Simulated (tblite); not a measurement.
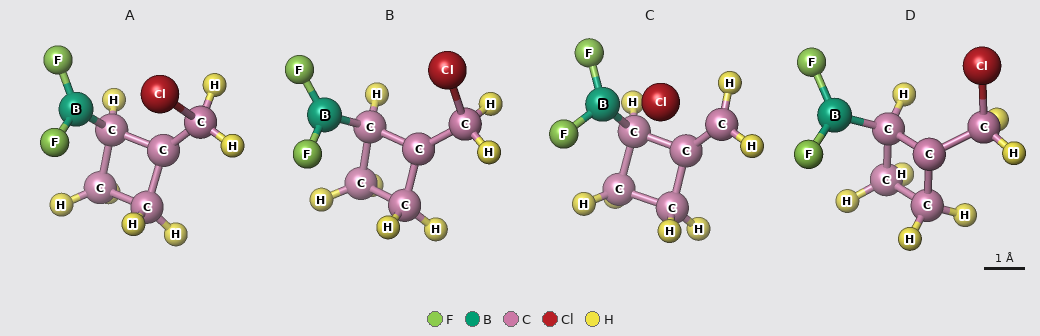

4 geometries from one relaxation of C5H7BClF2 (multiplicity 2), in shuffled order. A ball-and-stick model, seen at a tilt.

Level of theory: tblite 0.8.0, GFN2-xTB geometry optimisation, gas phase. 

Question: Order the frames from highest to lowest energy.

Answer: D, B, A, C. They are steps 0, 32, 57, 129, at +1.534 eV, +0.313 eV, +0.116 eV relative to the last. The largest move after the best rigid fit is that of the Cl atom, 1.92 Å. By element the largest moves are Cl 1.92 Å, H 1.29 Å, F 0.98 Å, C 0.96 Å, B 0.77 Å. Near-neighbour distances that change, for instance: B–Cl 4.027 → 2.116 Å, C–Cl 1.772 → 2.256 Å, C–C 1.535 → 1.376 Å, B–F 1.458 → 1.344 Å. Among the angles between lasting bonds that change: C–C–C 112.4° → 134.4°, C–C–C 112.9° → 127.2°, C–C–H 109.0° → 120.3°. The energy falls by 1.534 eV in 129 geometry steps. The run took 1 s on 1 thread of Arm Neoverse V1 (shared host).
